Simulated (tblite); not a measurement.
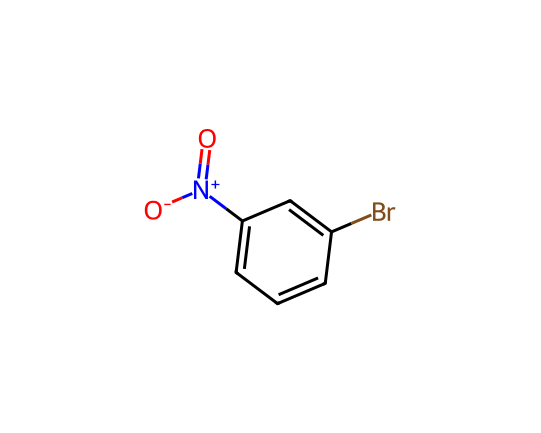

(Drawn from a calculation with tblite.)

Skeletal drawing of a molecule.

Q: Write the SMILES.

A: O=[N+]([O-])c1cccc(Br)c1

Q: What is the molecular formula?

A: C6H4BrNO2.

Q: An optimisation with GFN2-xTB gave a structure of which point group?

A: Cs. Other conformers may differ.

Run time: the GFN2-xTB harmonic vibrations run behind this (14 atoms in its input) took 0.43 s of wall time on one thread of Intel Xeon 6975P-C, with a peak memory of 0.18 GiB. The host was shared, so the time is rough.
